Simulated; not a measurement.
# Si3Se2: one candidate structure, part 2 of 3

Where does Si3Se2 go from the start given, anti-tetradymite type (R-3m, No. 166)?

DFT PBE, scalar-relativistic, plane waves, PAW. The steps go on from the part before.

## (3) A loose first relaxation

The input, input.yaml:

```yaml
crystal:
  lattice:
    - [1.8293130446, 1.0561543787, 8.4797938912]
    - [-1.8293130446, 1.0561543787, 8.4797938912]
    - [0.0, -2.1123087575, 8.4797938912]
  atoms:
    - { symbol: Si, position: [0.0, 0.0, 0.0] }
    - { symbol: Si, position: [0.2095, 0.2095, 0.2095] }
    - { symbol: Si, position: [0.7905, 0.7905, 0.7905] }
    - { symbol: Se, position: [0.4, 0.4, 0.4] }
    - { symbol: Se, position: [0.6, 0.6, 0.6] }
basis:
  ecutwfc: 420
kpoints:
  mp_grid: { grid: [6, 6, 6] }
hamiltonian:
  xc: pbe
scf:
  occupations: { method: gaussian, width: 0.1 }
  lower_state_search: "off"
output:
  forces: true
  stress: true
  eigenvalues: true
relax:
  adjacent_minimum: "off"
  f_tol: 0.04
  max_steps: 70
  cell: { stress_tol: 0.4 }
```

Command:

```sh
$ dft run input.yaml --threads 1 --pin off --max-ram 2560MiB --backend cpu --events-out ev --progress --plain --runs-dir out
```

The log of the run:

```text
Warning: RAYON_NUM_THREADS=1 ignored (pool sized by the plan → 1); use --threads N
basis.fft_grid_basis auto: the FFT boxes are laid along the combinations [[1, 0, -1], [0, 1, -1], [0, 0, 1]] of the cell's own vectors, 3.659, 3.659 and 8.739 Å long. The dense box has 25×25×60 points. Along the cell's own vectors, as sized, it would have 60×60×60, 5.76 times as many. Of the 12 symmetry operations that the crystal satisfies within crystal.symmetry.tolerance (time reversal apart; of a slab, those that keep its plane) the dense box along the cell's own vectors carries 12, and the one as laid loses 8 of those. basis.fft_grid_basis: typed keeps the cell's own vectors: state it where this run's energies or levels are differenced outside the engine with another run's, or held beside a run that keeps those vectors.
Engine: dft, x86_64-unknown-linux-gnu
Pseudopotentials: kind: paw
Pseudopotential: Si, paw, valence charge 4, recommended cutoff 420 eV (normal), Si.paw
Pseudopotential: Se, paw, valence charge 16, recommended cutoff 420 eV (normal), Se.paw
Functional definition: PBE
  parameter kappa = 0.804
  parameter beta = 0.06672455060314922
  exchange = pbe_x(kappa = kappa, mu = beta*pi^2/3)
  correlation = pbe_c(beta = beta)
Crystal: 5 atoms, lattice volume = 98.300 Å³
Basis set: ecut = 420 eV, 1895 PW (Γ), FFT grids on a1−a3, a2−a3, a3, exchange–correlation on 50×50×120 points (8 copies of the dense FFT grid, shifted against one another)
Bands: 27, of which v1, the nominal top of the filled ones, is band 22 counted from 1 (21 counted from 0)
Symmetry: 12 space group operations
Space group: R-3m (ITA 166), of the structure as read, at distance tolerance 4.6e-5 Å
k-points: 32 of 216
Non-local potential: Si, projectors of the file, l = 0: 2, l = 1: 2, l = 2: 2
Non-local potential: Se, projectors of the file, l = 0: 2, l = 1: 2, l = 2: 3, l = 3: 1
PAW form: soft (Blöchl's): semilocal exchange-correlation on the pseudo side does not see the compensation charge
PAW one-centre angular grid: Si, 110 points (default); XC on 64 Gauss nodes
PAW one-centre angular grid: Se, 590 points (default); XC on 64 Gauss nodes
Initial density: superposition of atomic densities (neutral atoms: chi_scale 0, normalization atom), corrected by the library's trained network
Initial wavefunctions: pseudopotential atomic-orbital guess
Functional: x = pbe(κ = 0.804, μ = 0.2195149727645171), c = pbe(β = 0.06672455060314922)
SCF iter   1: F=—  HF=-12843.647537 eV  |F-HF|=—  |Δ(HF+E_count)|=         —  Δρ=1.46e-3  dr2=4.25e-3  ethr=1.77e-3  ⟨swp⟩=5.4  Hψ=3740  notcnv=0
preconditioner: auto → Kerker (q_TF=auto, 2.386 Å⁻¹)  [metal: Δε(μ)=0.084 eV  Ē_g=8.454 eV  σ=0.100 eV  W_gap=0.43  n_scr=30 (ndim 8)  ℏωp=18.3 eV  f_vac=0.000  D(μ)=1.98/eV (n_scr^D=4)]
SCF iter   2: F=—  HF=-12843.646813 eV  |F-HF|=—  |Δ(HF+E_count)|=   7.24e-4  Δρ=9.25e-4  dr2=1.92e-3  ethr=9.66e-6  ⟨swp⟩=2.4  Hψ=1785  notcnv=0
SCF iter   3: F=—  HF=-12843.646774 eV  |F-HF|=—  |Δ(HF+E_count)|=   3.91e-5  Δρ=2.56e-4  dr2=1.45e-4  ethr=4.37e-6  ⟨swp⟩=3.0  Hψ=1573  notcnv=0
SCF iter   4: F=—  HF=-12843.646655 eV  |F-HF|=—  |Δ(HF+E_count)|=   1.19e-4  Δρ=1.57e-4  dr2=3.17e-5  ethr=3.30e-7  ⟨swp⟩=2.0  Hψ=1543  notcnv=0
SCF iter   5: F=—  HF=-12843.646648 eV  |F-HF|=—  |Δ(HF+E_count)|=   7.35e-6  Δρ=5.16e-5  dr2=2.47e-6  ethr=7.19e-8  ⟨swp⟩=2.0  Hψ=1547  notcnv=0
SCF iter   6: F=—  HF=-12843.646647 eV  |F-HF|=—  |Δ(HF+E_count)|=   5.02e-7  Δρ=2.63e-5  dr2=6.63e-7  ethr=5.60e-9  ⟨swp⟩=2.0  Hψ=1515  notcnv=0
SCF iter   7: F=-12843.646647 eV  HF=-12843.646647 eV  |F-HF|=1.75e-9  |Δ(HF+E_count)|=   1.86e-7  Δρ=3.41e-6  dr2=1.72e-8  ethr=2.27e-10  ⟨swp⟩=5.1  Hψ=4062  notcnv=0
SCF 1 converged in 7 iterations: F = -12843.646647 eV  dr2 = 1.72e-8
relax step   1: F+E_penalty+E_count = -12843.64664731 eV  Δ(F+E_penalty+E_count) = +0.000e0 eV  max|allowed force component| = 1.987e0 eV/Å  Δτ_max = 0.0000 Å  P = +1.642 GPa  Ω = 98.300 Å³  (7 SCF iters, dr2 threshold 1.00e-7 eV, accepted)
Crystal: 5 atoms, lattice volume = 96.980 Å³
Basis set: ecut = 420 eV, 1847 PW (Γ), FFT grids on a1−a3, a2−a3, a3, exchange–correlation on 50×50×120 points (8 copies of the dense FFT grid, shifted against one another)
Initial density: handed on by an earlier stage of this run
Initial wavefunctions: those handed on with the density
iter 1 solved again at ethr=3.11e-4 eV; its pass at ethr=3.10e-3 eV (dr2=1.37e-1 eV) is discarded
SCF iter   1: F=—  HF=-12844.248544 eV  |F-HF|=—  |Δ(HF+E_count)|=         —  Δρ=6.39e-3  dr2=1.70e-1  ethr=3.11e-4  ⟨swp⟩=1.0  Hψ=4572  notcnv=0
eigensolver tolerance schedule calibrated: the retry pair's looser diagonalisation under-reported the residual by θ = 0.19 (0.19/decade); ethr = c·dr2/N_el runs at the constant in force after the calibration composes with the one it found (an armed cap, an earlier calibration), c = 2.7e-2
preconditioner: auto → Kerker (q_TF=auto, 2.392 Å⁻¹)  [metal: Δε(μ)=0.016 eV  Ē_g=8.395 eV  σ=0.100 eV  W_gap=0.09  n_scr=30 (ndim 8)  ℏωp=18.5 eV  f_vac=0.000  D(μ)=2.70/eV (n_scr^D=24)]
SCF iter   2: F=—  HF=-12844.236549 eV  |F-HF|=—  |Δ(HF+E_count)|=   1.20e-2  Δρ=3.82e-3  dr2=5.92e-2  ethr=1.03e-4  ⟨swp⟩=1.8  Hψ=904  notcnv=0
SCF iter   3: F=—  HF=-12844.230007 eV  |F-HF|=—  |Δ(HF+E_count)|=   6.54e-3  Δρ=5.85e-4  dr2=1.09e-3  ethr=3.59e-5  ⟨swp⟩=2.0  Hψ=1087  notcnv=0
SCF iter   4: F=—  HF=-12844.229797 eV  |F-HF|=—  |Δ(HF+E_count)|=   2.10e-4  Δρ=3.22e-4  dr2=1.92e-4  ethr=6.59e-7  ⟨swp⟩=2.0  Hψ=1565  notcnv=0
SCF iter   5: F=—  HF=-12844.229746 eV  |F-HF|=—  |Δ(HF+E_count)|=   5.15e-5  Δρ=1.22e-4  dr2=2.35e-5  ethr=1.16e-7  ⟨swp⟩=2.0  Hψ=1563  notcnv=0
SCF iter   6: F=—  HF=-12844.229750 eV  |F-HF|=—  |Δ(HF+E_count)|=   4.12e-6  Δρ=2.28e-5  dr2=9.36e-7  ethr=1.42e-8  ⟨swp⟩=2.0  Hψ=1234  notcnv=0
SCF iter   7: F=-12844.229750 eV  HF=-12844.229750 eV  |F-HF|=1.13e-8  |Δ(HF+E_count)|=   3.83e-7  Δρ=5.87e-6  dr2=4.97e-8  ethr=3.03e-10  ⟨swp⟩=5.4  Hψ=3503  notcnv=0
SCF 2 converged in 7 iterations: F = -12844.229750 eV  dr2 = 4.97e-8
relax step   2: F+E_penalty+E_count = -12844.22975013 eV  Δ(F+E_penalty+E_count) = -5.831e-1 eV  max|allowed force component| = 1.141e0 eV/Å  Δτ_max = 0.1946 Å  P = -1.462 GPa  Ω = 96.980 Å³  energy of the carried Pulay correction = +1.221e-4 eV  (7 SCF iters, dr2 threshold 5.00e-7 eV, accepted)
Crystal: 5 atoms, lattice volume = 92.099 Å³
Basis set: ecut = 420 eV, 1791 PW (Γ), FFT grids on a1−a3, a2−a3, a3, exchange–correlation on 50×50×120 points (8 copies of the dense FFT grid, shifted against one another)
iter 1 solved again at ethr=2.01e-3 eV; its pass at ethr=3.10e-3 eV (dr2=8.84e-1 eV) is discarded
SCF iter   1: F=—  HF=-12844.745417 eV  |F-HF|=—  |Δ(HF+E_count)|=         —  Δρ=1.44e-2  dr2=8.96e-1  ethr=2.01e-3  ⟨swp⟩=1.0  Hψ=4844  notcnv=0
preconditioner: auto → Resta (q_TF=auto, 2.412 Å⁻¹)  ε∞=5.9  [insulator: Δε(μ)=0.115 eV  Ē_g=8.597 eV  σ=0.100 eV  W_gap=0.53  n_scr=30 (ndim 8)  ℏωp=19.0 eV  f_vac=0.000  D(μ)=1.69/eV (n_scr^D=4)  ε∞_Penn≈5.9]
SCF iter   2: F=—  HF=-12844.626543 eV  |F-HF|=—  |Δ(HF+E_count)|=   1.19e-1  Δρ=5.41e-3  dr2=3.78e-2  ethr=2.01e-3  ⟨swp⟩=2.3  Hψ=1178  notcnv=0
preconditioner: auto → Kerker (q_TF=auto, 2.412 Å⁻¹)  [metal: Δε(μ)=0.018 eV  Ē_g=8.599 eV  σ=0.100 eV  W_gap=0.10  n_scr=30 (ndim 8)  ℏωp=19.0 eV  f_vac=0.000  D(μ)=2.53/eV (n_scr^D=16)]
SCF iter   3: F=—  HF=-12844.621200 eV  |F-HF|=—  |Δ(HF+E_count)|=   5.34e-3  Δρ=3.21e-3  dr2=1.32e-2  ethr=8.59e-5  ⟨swp⟩=1.0  Hψ=1057  notcnv=0
SCF iter   4: F=—  HF=-12844.618895 eV  |F-HF|=—  |Δ(HF+E_count)|=   2.30e-3  Δρ=4.50e-4  dr2=2.37e-4  ethr=3.00e-5  ⟨swp⟩=2.0  Hψ=1166  notcnv=0
SCF iter   5: F=—  HF=-12844.618650 eV  |F-HF|=—  |Δ(HF+E_count)|=   2.45e-4  Δρ=2.74e-4  dr2=6.03e-5  ethr=5.38e-7  ⟨swp⟩=2.0  Hψ=1559  notcnv=0
SCF iter   6: F=—  HF=-12844.618655 eV  |F-HF|=—  |Δ(HF+E_count)|=   5.54e-6  Δρ=5.13e-5  dr2=3.48e-6  ethr=1.37e-7  ⟨swp⟩=2.3  Hψ=1201  notcnv=0
SCF iter   7: F=-12844.618656 eV  HF=-12844.618656 eV  |F-HF|=5.41e-8  |Δ(HF+E_count)|=   7.73e-7  Δρ=1.83e-5  dr2=4.39e-7  ethr=1.14e-9  ⟨swp⟩=7.2  Hψ=4077  notcnv=0
SCF 3 converged in 7 iterations: F = -12844.618656 eV  dr2 = 4.39e-7
relax step   3: F+E_penalty+E_count = -12844.61865615 eV  Δ(F+E_penalty+E_count) = -3.889e-1 eV  max|allowed force component| = 4.801e-1 eV/Å  Δτ_max = 0.1981 Å  P = +0.741 GPa  Ω = 92.099 Å³  energy of the carried Pulay correction = +5.883e-4 eV  (7 SCF iters, dr2 threshold 5.00e-7 eV, accepted)
[... from here on, the SCF cycles and remarks between the steps are left out ...]
relax step   4: F+E_penalty+E_count = -12844.81501816 eV  Δ(F+E_penalty+E_count) = -1.964e-1 eV  max|allowed force component| = 5.162e-1 eV/Å  Δτ_max = 0.1361 Å  P = +3.132 GPa  Ω = 91.053 Å³  energy of the carried Pulay correction = +6.913e-4 eV  (8 SCF iters, dr2 threshold 5.00e-7 eV, accepted)
relax step   5: F+E_penalty+E_count = -12844.77703880 eV  Δ(F+E_penalty+E_count) = +3.798e-2 eV  max|allowed force component| = 5.607e-1 eV/Å  Δτ_max = 0.1916 Å  P = +3.149 GPa  Ω = 94.196 Å³  energy of the carried Pulay correction = +3.851e-4 eV  (8 SCF iters, dr2 threshold 5.00e-7 eV, rejected (line search))
relax step   6: F+E_penalty+E_count = -12844.95308449 eV  Δ(F+E_penalty+E_count) = -1.381e-1 eV  max|allowed force component| = 3.181e-1 eV/Å  Δτ_max = 0.0935 Å  P = +0.481 GPa  Ω = 95.106 Å³  energy of the carried Pulay correction = +2.983e-4 eV  (8 SCF iters, accepted)
relax step   7: F+E_penalty+E_count = -12845.00638066 eV  Δ(F+E_penalty+E_count) = -5.330e-2 eV  max|allowed force component| = 2.037e-1 eV/Å  Δτ_max = 0.0519 Å  P = +1.143 GPa  Ω = 95.877 Å³  energy of the carried Pulay correction = +2.253e-4 eV  (7 SCF iters, dr2 threshold 5.00e-7 eV, accepted)
relax step   8: F+E_penalty+E_count = -12845.04085741 eV  Δ(F+E_penalty+E_count) = -3.448e-2 eV  max|allowed force component| = 1.006e-1 eV/Å  Δτ_max = 0.1027 Å  P = +1.192 GPa  Ω = 98.528 Å³  energy of the carried Pulay correction = -2.094e-5 eV  (7 SCF iters, dr2 threshold 5.00e-7 eV, accepted)
relax step   9: F+E_penalty+E_count = -12845.04186726 eV  Δ(F+E_penalty+E_count) = -1.010e-3 eV  max|allowed force component| = 7.337e-2 eV/Å  Δτ_max = 0.0284 Å  P = -0.939 GPa  Ω = 102.058 Å³  energy of the carried Pulay correction = -3.388e-4 eV  (7 SCF iters, dr2 threshold 5.00e-7 eV, accepted)
relax step  10: F+E_penalty+E_count = -12845.04720727 eV  Δ(F+E_penalty+E_count) = -5.340e-3 eV  max|allowed force component| = 4.468e-2 eV/Å  Δτ_max = 0.0168 Å  P = -0.147 GPa  Ω = 100.769 Å³  energy of the carried Pulay correction = -2.241e-4 eV  (6 SCF iters, dr2 threshold 5.00e-7 eV, accepted)
relax step  11: F+E_penalty+E_count = -12845.04779329 eV  Δ(F+E_penalty+E_count) = -5.860e-4 eV  max|allowed force component| = 8.238e-3 eV/Å  Δτ_max = 0.0073 Å  P = +0.004 GPa  Ω = 100.837 Å³  energy of the carried Pulay correction = -2.302e-4 eV  (5 SCF iters, dr2 threshold 1.25e-7 eV, accepted)
Initial wavefunctions: pseudopotential atomic-orbital guess (no wavefunctions were taken with the density)
iter 1 solved again at ethr=7.00e-8 eV; its pass at ethr=3.10e-3 eV (dr2=3.08e-5 eV) is discarded
SCF iter   1: F=—  HF=-12845.045526 eV  |F-HF|=—  |Δ(HF+E_count)|=         —  Δρ=4.88e-4  dr2=5.31e-6  ethr=7.00e-8  ⟨swp⟩=3.1  Hψ=6272  notcnv=0
preconditioner: auto → Resta (q_TF=auto, 2.376 Å⁻¹)  ε∞=5.5  [insulator: Δε(μ)=0.206 eV  Ē_g=8.518 eV  σ=0.100 eV  W_gap=0.76  n_scr=30 (ndim 8)  ℏωp=18.1 eV  f_vac=0.000  D(μ)=0.91/eV (n_scr^D=2)  ε∞_Penn≈5.5]
SCF iter   2: F=—  HF=-12845.047480 eV  |F-HF|=—  |Δ(HF+E_count)|=   1.95e-3  Δρ=2.47e-4  dr2=1.32e-6  ethr=1.21e-8  ⟨swp⟩=2.0  Hψ=1175  notcnv=0
SCF iter   3: F=—  HF=-12845.048151 eV  |F-HF|=—  |Δ(HF+E_count)|=   6.71e-4  Δρ=5.07e-6  dr2=3.49e-9  ethr=3.01e-9  ⟨swp⟩=2.0  Hψ=1145  notcnv=0
SCF iter   4: F=-12845.048152 eV  HF=-12845.048152 eV  |F-HF|=1.01e-9  |Δ(HF+E_count)|=   2.61e-7  Δρ=7.28e-7  dr2=7.97e-10  ethr=7.27e-12  ⟨swp⟩=5.3  Hψ=3338  notcnv=0
SCF 12 converged in 4 iterations: F = -12845.048152 eV  dr2 = 7.97e-10
relax step  12: F+E_penalty+E_count = -12845.04815176 eV  Δ(F+E_penalty+E_count) = -3.585e-4 eV  max|allowed force component| = 8.170e-3 eV/Å  Δτ_max = 0.0000 Å  P = +0.012 GPa  Ω = 100.837 Å³  stress off target by 3.72e-2 GPa  SCF on the basis re-selected at this cell (its energy is not comparable with the rows above)  (4 SCF iters)
basis re-selected at this cell: Δ(F+E_penalty+E_count) = -3.585e-4 eV, ΔP = +0.008 GPa vs the last step (what re-selecting the basis moved, of the pressure what is left beyond the Pulay correction that the steps carried, after the strain that the cell walked since its last selection, with what the two solves' SCF thresholds leave and, on support functions, any second-order correction that the steps lacked; it is no measure of the basis error at this ecutwfc). This SCF's stress stands 3.72e-2 GPa from its target on what of the cell is left free (relax.cell.stress_tol is 4.00e-1 GPa) and its largest allowed force component is 8.17e-3 eV/Å (relax.f_tol is 4.00e-2 eV/Å): within both
SCF converged after 4 iterations
Free energy (F): -12845.048152 eV
Harris-Foulkes:  -12845.048152 eV  (|F-HF|=1.01e-9)
Internal energy: -12845.043620 eV  (E = F + TS)
E sigma→0 (E₀):  -12845.045886 eV
Entropy (-TS):   -0.004532 eV (-0.906 meV/atom)
Fermi energy:    8.288169 eV
--- Per-component energies (eV) ---
  E_band       = -736.970088
  E_kinetic    = 355.595240
  E_local      = -5856.863842  (includes V_loc(G=0)·N_el)
  E_nonlocal   = -1113.278949
  E_hartree    = 2891.872921
  E_xc         = -373.336789
  E_vxc        = -335.800812  (∫ρ·V_xc dr)
  E_paw        = -5360.769245  (= ΣΔE_a)
  E_vpaw       = 429.633700  (= ΣTr[D̂ρ^β])
  E_aug_tail   = -0.001094  (compensation charges beyond the density's cutoff)
  E_ewald      = -3388.261863
  E_smearing   = -0.004532  (= −TS)
  E_closure    = -0.000000  (closes the sum)
  Σ components = -12845.048152   (vs F -12845.048152, Δ=0.00e0)
--- Forces (eV/Å), atoms counted from 1 ---
  atom   1  Si    -0.00000000     0.00000000    -0.00000000
  atom   2  Si     0.00000000     0.00000000    -0.00323723
  atom   3  Si     0.00000000    -0.00000000     0.00323723
  atom   4  Se     0.00000000    -0.00000000     0.00817033
  atom   5  Se     0.00000000     0.00000000    -0.00817033
  max |Σ_I F_I| component: 3.47e-18 eV/Å
--- Stress (GPa, compression-positive) ---
       -0.000880       0.000000       0.000000
        0.000000      -0.000880      -0.000000
        0.000000      -0.000000       0.037218
  P = ⅓ Tr σ = 0.0118 GPa (0.118 kbar)
--- Band table (eV; the first three rows and the last of 32) ---
  k-point 0: bands = ["-39.7995", "-39.7995", "-39.7995", "-39.7995", "-39.7714", "-39.7714", "-39.7707", "-39.7707", "-39.7619", "-39.7618", "-6.9013", "-5.2562", "-2.8177", "1.9454", "3.6931", "6.3635", "6.3635", "6.5443", "6.5443", "7.9883", "7.9883", "8.4054", "8.6712", "10.3024", "10.7270", "10.7270", "11.5297"]
  k-point 1: bands = ["-39.7995", "-39.7994", "-39.7993", "-39.7992", "-39.7715", "-39.7715", "-39.7708", "-39.7707", "-39.7618", "-39.7617", "-6.6160", "-5.0968", "-2.4528", "1.6906", "3.7641", "4.5922", "5.4538", "5.5923", "5.9629", "6.7146", "7.5711", "8.7234", "9.0800", "10.2634", "11.3424", "11.6150", "11.7308"]
  k-point 2: bands = ["-39.7995", "-39.7994", "-39.7989", "-39.7988", "-39.7716", "-39.7716", "-39.7710", "-39.7707", "-39.7616", "-39.7615", "-5.8563", "-4.7924", "-1.4154", "0.4735", "2.7683", "3.0635", "4.5428", "4.6462", "5.2686", "6.0924", "7.2688", "7.8244", "7.9100", "10.1989", "10.7033", "11.8368", "12.1276"]
  k-point 31: bands = ["-39.7995", "-39.7995", "-39.7995", "-39.7995", "-39.7714", "-39.7714", "-39.7707", "-39.7707", "-39.7619", "-39.7618", "-6.8712", "-5.3778", "-2.5310", "1.0346", "5.6184", "6.3769", "6.3798", "6.3798", "6.5244", "6.5244", "7.9728", "7.9728", "9.6378", "9.7659", "11.0883", "11.0883", "11.5602"]
--- Relaxed structure (11 steps of the walk, 10 accepted, 1 SCFs on fresh bases) ---
  F+E_penalty+E_count = -12845.04815176 eV   max|allowed force component| = 8.170e-3 eV/Å   (the final SCF, on the basis selected at the relaxed cell)
  cell:  # Å, volume = 100.8368 Å³
    - [1.862587854392312, 1.075365599106236, 8.390637584014687]
    - [-1.862587854392312, 1.075365599106236, 8.390637584014687]
    - [6.208615669137399e-33, -2.150731198261949, 8.390637584008346]
  atoms:
    - { symbol: Si, position: [-9.001142471520295e-19, -9.001142471520189e-19, -9.0011424712235e-19] }
    - { symbol: Si, position: [0.18224639803165793, 0.18224639803165793, 0.1822463980316579] }
    - { symbol: Si, position: [0.8177536019683421, 0.8177536019683421, 0.8177536019683421] }
    - { symbol: Se, position: [0.3893410607297644, 0.3893410607297644, 0.3893410607297643] }
    - { symbol: Se, position: [0.6106589392702356, 0.6106589392702356, 0.6106589392702356] }
```

It took 60 s on 1 thread of Intel Xeon Platinum 8488C (Sapphire Rapids), shared host; peak memory 0.43 GiB.

Step by step:

| step | energy from step 1 (eV/cell) | largest force component (eV/Å) | pressure (GPa) | volume (Å³) |
| --- | --- | --- | --- | --- |
| 1 | 0.0000 | 1.9866 | 1.64 | 98.30 |
| 2 | -0.5831 | 1.1415 | -1.46 | 96.98 |
| 3 | -0.9720 | 0.4801 | 0.74 | 92.10 |
| 4 | -1.1684 | 0.5162 | 3.13 | 91.05 |
| 5 | -1.1304 | 0.5607 | 3.15 | 94.20 |
| 6 | -1.3064 | 0.3181 | 0.48 | 95.11 |
| 7 | -1.3597 | 0.2037 | 1.14 | 95.88 |
| 8 | -1.3942 | 0.1006 | 1.19 | 98.53 |
| 9 | -1.3952 | 0.0734 | -0.94 | 102.06 |
| 10 | -1.4006 | 0.0447 | -0.15 | 100.77 |
| 11 | -1.4011 | 0.0082 | 0.00 | 100.84 |
| 12 | -1.4015 | 0.0082 | 0.01 | 100.84 |

Step 1 is the start. Step 12 repeats the geometry before it on a plane-wave basis chosen anew for that cell, so its energy need not be comparable with the rows above. Step 5 was tried and not accepted.

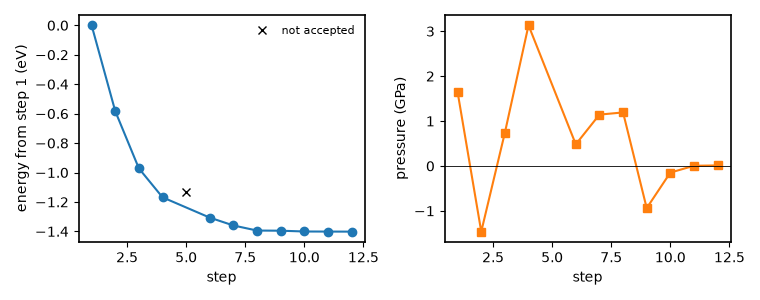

Energy and pressure along the relaxation.

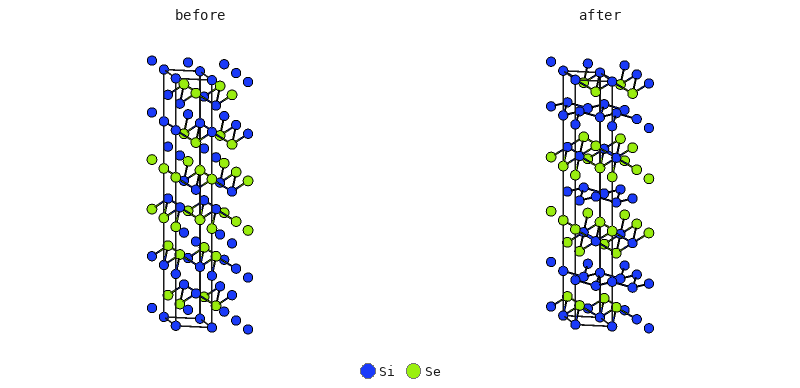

The structure before (left) and after (right) the relaxation, drawn at the same scale.

Lengths and angles in the start's conventional setting:

|  | before | after | change |
| --- | --- | --- | --- |
| a (Å) | 3.659 | 3.725 | +1.8 % |
| b (Å) | 3.659 | 3.725 | +1.8 % |
| c (Å) | 25.439 | 25.172 | -1.1 % |
| volume (Å³/atom) | 19.66 | 20.17 | +2.6 % |
| shortest distance (Å) | 2.565 | 2.289 | -10.7 % |
| space group (0.01 Å) | R-3m | R-3m | same |

The run keeps the 12 symmetry operations of the start, so it could not have lowered the symmetry.

[end of part 2 of 3]
